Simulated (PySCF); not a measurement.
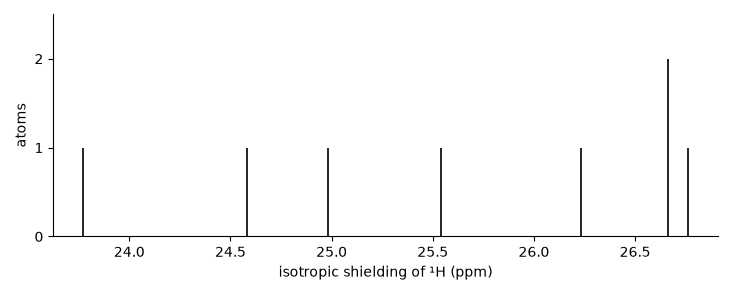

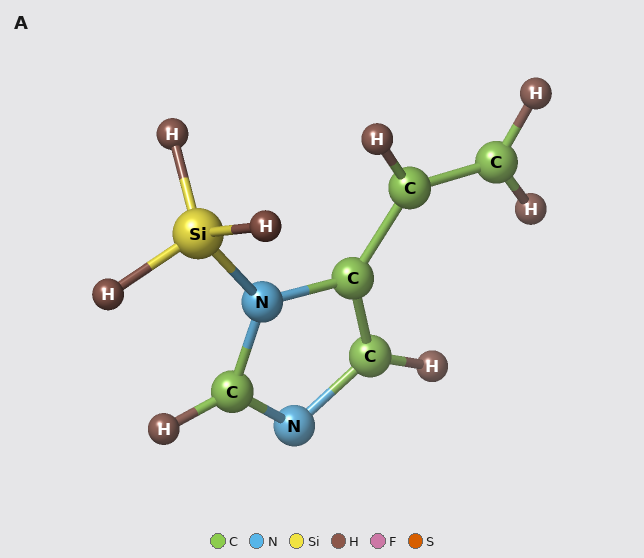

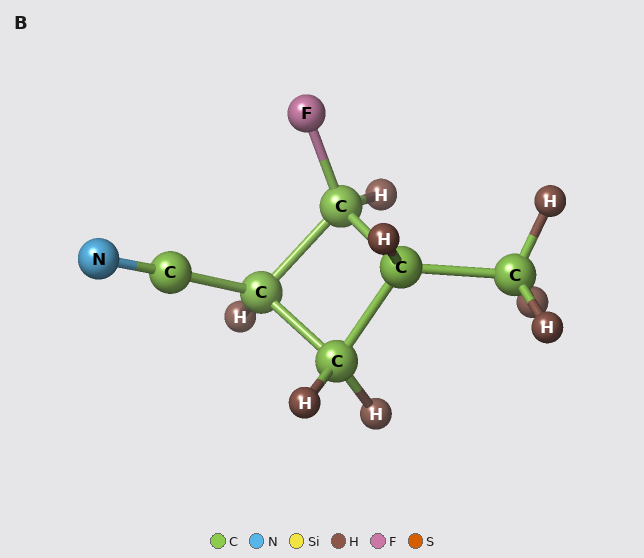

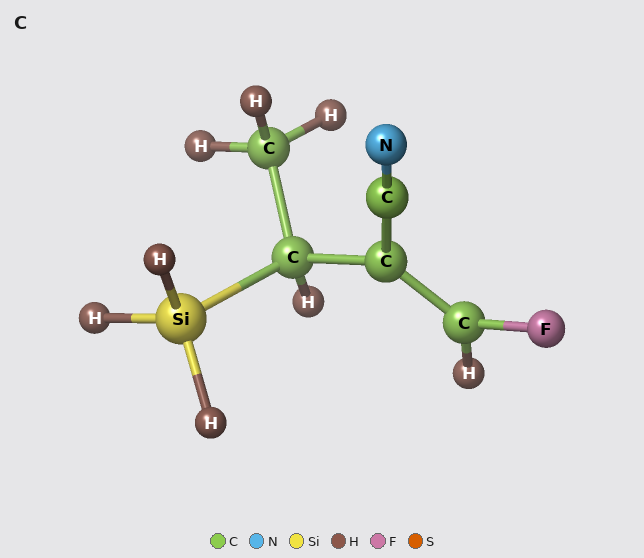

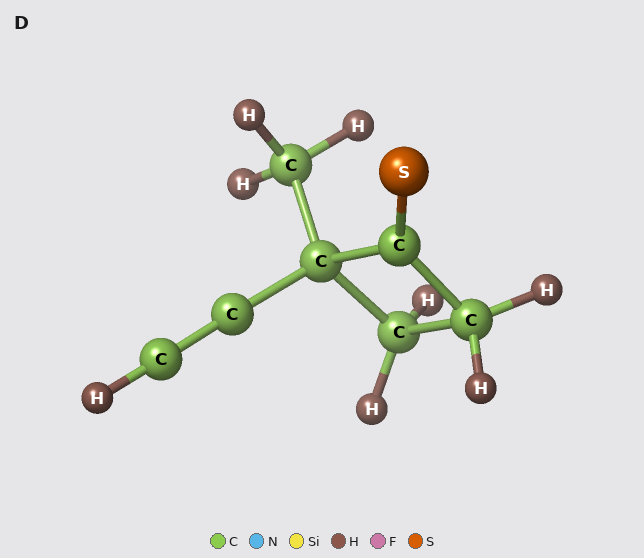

The sticks are computed shieldings of one of the molecules, for one fixed geometry (GFN2-xTB) with near-equal lines merged to their mean. Low shielding means a high chemical shift. Method: GIAO PBE0/pcSseg-1 NMR shielding, non-relativistic, gas phase (PySCF 2.14.0).

### Match the spectrum to a structure.

A, `C=Cc1cncn1[SiH3]`. Its 8 H atoms give lines at 23.77, 24.58, 24.98, 25.54, 26.23, 26.66 (2 atoms), 26.76 ppm.

The geometry is semi-empirical. Around Si such bond lengths and angles can be off by a tenth of an ångström or more and by several degrees, and values that hang on the shape move with them.

Cost: 4 timed runs behind this (PBE0/pcSseg-1 NMR shielding; inputs of 16 atoms) took 27 to 49 s of wall time each, on one thread of various Arm Neoverse processors. The hosts were shared with other jobs.
